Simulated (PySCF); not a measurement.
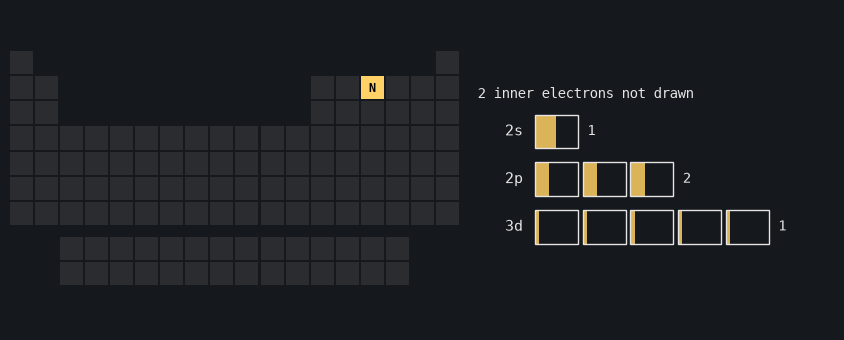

**Figure 1.** Left, the place of nitrogen in the periodic table; right, the outer shells of the nominal configuration: a box for each of the 2l + 1 orbitals, shaded by the share of the shell that is filled, with the electron count at the right.

# Atomic calculation, with input and output: N⁺

N⁺, configuration 1s2 2s1 2p2 3d1, multiplicity 5. Computed at this level: unrestricted B97-3, def2-QZVPPD, non-relativistic, point nucleus (PySCF).

**The input**
```python
from pyscf import gto, scf, dft, mp, cc
import basis_set_exchange as bse
mol = gto.M(atom="N 0 0 0", charge=1, spin=4, symmetry="D2h",
            basis=gto.basis.parse(bse.get_basis("def2-QZVPPD", elements=["N"], fmt="nwchem")))
mf = dft.UKS(mol, xc="HYB_GGA_XC_B97_3")
mf.irrep_nelec = {'Ag': (3, 1), 'B2u': (1, 0), 'B3u': (1, 0)}
mf.kernel()
```

The script is an equivalent of what the driver set up; the driver started from orbitals of its own, so the log can be shorter than this script's would be, and it computed the properties (radii, ⟨L²⟩, response) afterwards. It held the occupations shell by shell, which the script's counts by irreducible representation don't always enforce.

**Output (extracts)**
```
damping factor = 0
level_shift factor = 0
DIIS = <class 'pyscf.scf.diis.CDIIS'>
diis_start_cycle = 1
diis_space = 10
diis_damp = 0
SCF conv_tol = 1e-09
SCF conv_tol_grad = None
number electrons alpha = 5  beta = 1
XC functionals = HYB_GGA_XC_B97_3
    T. W. Keal and D. J. Tozer.,  J. Chem. Phys. 123, 121103 (2005)
cycle= 1 E= -52.9423024611889  delta_E= -0.00145  |g|= 0.0089  |ddm|= 0.216
cycle= 2 E= -52.9422164709364  delta_E= 8.6e-05  |g|= 0.00492  |ddm|= 0.113
cycle= 3 E= -52.9421168596417  delta_E= 9.96e-05  |g|= 0.000769  |ddm|= 0.0644
cycle= 4 E= -52.9421142296732  delta_E= 2.63e-06  |g|= 9.35e-05  |ddm|= 0.00694
cycle= 5 E= -52.9421142393145  delta_E= -9.64e-09  |g|= 1.48e-05  |ddm|= 0.00212
cycle= 6 E= -52.9421142399909  delta_E= -6.76e-10  |g|= 1.47e-06  |ddm|= 0.000462
converged SCF energy = -52.9421142399909  <S^2> = 6.000008  2S+1 = 5.0000032
```

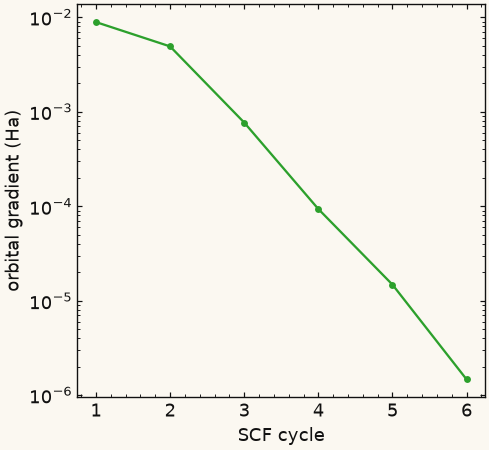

**Figure 2.** Convergence: orbital gradient against the SCF cycle. The residual falls at every step. It goes from 0.0089 to 1.5×10⁻⁶ in 6 steps.

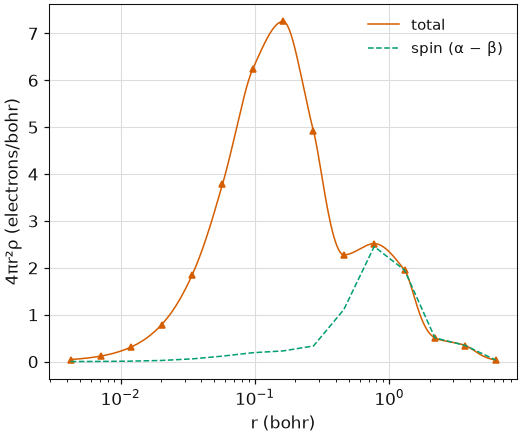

**Figure 3.** Spherically averaged radial density 4πr²ρ of the mean field and its spin part; markers are the stored points, which are sparse, and the line is a monotone interpolation between them. The largest stored value is 7.26 electrons/bohr at r = 0.16 bohr. Root-mean-square radii of the shells: 1s 0.266, 2p 1.26, 2s 1.27, 3d 3.80 bohr.

**Key numbers**

- outcome: converged
- total energy: −52.942114 hartree
- kinetic energy: 52.984018 hartree
- ⟨S²⟩: 6.000
- ⟨L²⟩: 7.98
- SCF iterations: 6
- hardware: 1 CPU thread, shared host
- CPU time: 9.5 s (integrals apart)

**Notes**

The driver held the occupations shell by shell, and empty p and s levels lie below the filled 3d. The script shown fixes the counts by irreducible representation only, so by itself it can fall to another configuration. This is not the ground configuration of the species. ⟨L²⟩ departs from that of the intended term, so the determinant mixes terms. Caveats: unstable response matrix: no polarizability.
